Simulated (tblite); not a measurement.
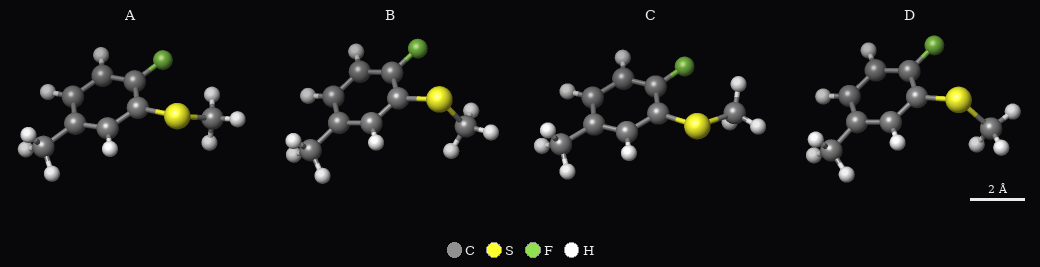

4 geometries from one relaxation of C8H9FS, in shuffled order. A ball-and-stick model, seen at a tilt.

Method: GFN2-xTB geometry optimisation, gas phase in tblite. 

Put them in the order of the run, from the start to the converged end.

D, B, A, C. They are steps 0, 72, 125, 175, at +44.8 kJ/mol, +7.78 kJ/mol, +2.89 kJ/mol relative to the last. The atom that moves furthest after the best rigid fit is an H atom (1.19 Å). By element the largest moves are H 1.19 Å, S 0.98 Å, F 0.87 Å, C 0.62 Å. Some distances before and after: C–H 1.121 → 1.086 Å, C–H 1.102 → 1.080 Å, C–C 1.479 → 1.498 Å, C–F 1.372 → 1.355 Å. Bond angles that change, for instance: C–S–C 112.5° → 105.0°, C–C–H 116.6° → 121.5°, H–C–H 113.6° → 109.1°. Among other motions, torsion angles change about C–S by about 65°, C–S by about 35°. The energy falls by 44.8 kJ/mol in 175 geometry steps.
